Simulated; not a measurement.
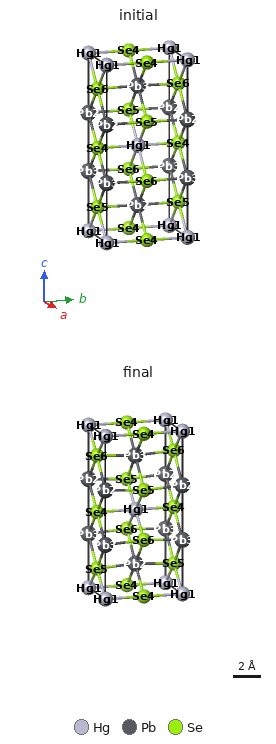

The structure of solid HgPb$_{2}$Se$_{3}$ (built on the NaPr2Se3-71 type type) before (top) and after (bottom) a relaxation, at one scale.

Style: ball-and-stick. Shown: the conventional cell (2 times the calculation's cell), slightly off an axis. Lengths and directions refer to the drawn axes.

Computed with an electronic-structure code, DFT, PBEsol, plane waves, PAW.

Input file:
```yaml
crystal:
  lattice:
    - [-2.24821207, 3.18357896, 6.81215601]
    - [2.24821207, -3.18357896, 6.81215601]
    - [2.24821207, 3.18357896, -6.81215601]
  atoms:
    - { symbol: Hg, position: [0.0, 0.0, 0.0] }
    - { symbol: Pb, position: [0.66414426, 0.66414426, 0.0] }
    - { symbol: Pb, position: [0.33585574, 0.33585574, 0.0] }
    - { symbol: Se, position: [0.5, 0.0, 0.5] }
    - { symbol: Se, position: [0.16675615, 0.66675615, 0.5] }
    - { symbol: Se, position: [0.83324385, 0.33324385, 0.5] }
kpoints:
  mp_grid: { grid: [6, 6, 6] }
hamiltonian:
  xc: pbesol
scf:
  occupations: { method: fermi_dirac, width: 0.03 }
relax:
  f_tol: 0.01
  cell: {}
  max_steps: 120
```

Command:
```bash
dft run input.yaml --threads 2 --pin off --max-ram 2211MiB --backend cpu --events-out ev --progress --plain --runs-dir out
```

Describe what moved and what it gained.

The energy falls by 175 meV per atom in 5 accepted moves (6 points after the start). Largest force component: 0.21 eV/Å at the start, 0.0011 eV/Å at the end. Pressure: −6.94 GPa at the start and 0.00 GPa at the end. At 1 point the geometry stayed and the basis and grid were re-selected for the new cell (energy shift of 0.6 meV per atom at most each time). The largest moves relative to the cell, 0.18 Å, are those of Se5 and Se6. Se5 goes along −c. By element the largest moves are Se 0.18 Å, Pb 0.05 Å. Hg stays in place. Cell: a 4.496 → 4.207 Å (−6.4 %), b 6.367 → 6.061 Å (−4.8 %), c 13.624 → 12.482 Å (−8.4 %). Volume −18.4 %. Among the contacts that change: Hg1–Se5 3.196 → 2.838 Å, Pb2–Se4 3.171 → 2.969 Å, Hg1–Se4 3.184 → 3.030 Å, Pb2–Se5 3.184 → 3.036 Å. Among the angles between lasting bonds that change: Se6–Pb3–Se6 178.7° → 172.9°, Pb3–Se6–Pb3 178.7° → 172.9°, Pb2–Se6–Pb3 90.5° → 87.4°. The space group stays Immm (No. 71). The run took 76 s on 2 threads of Arm Neoverse V2, on a shared host, peak memory 0.73 GiB.
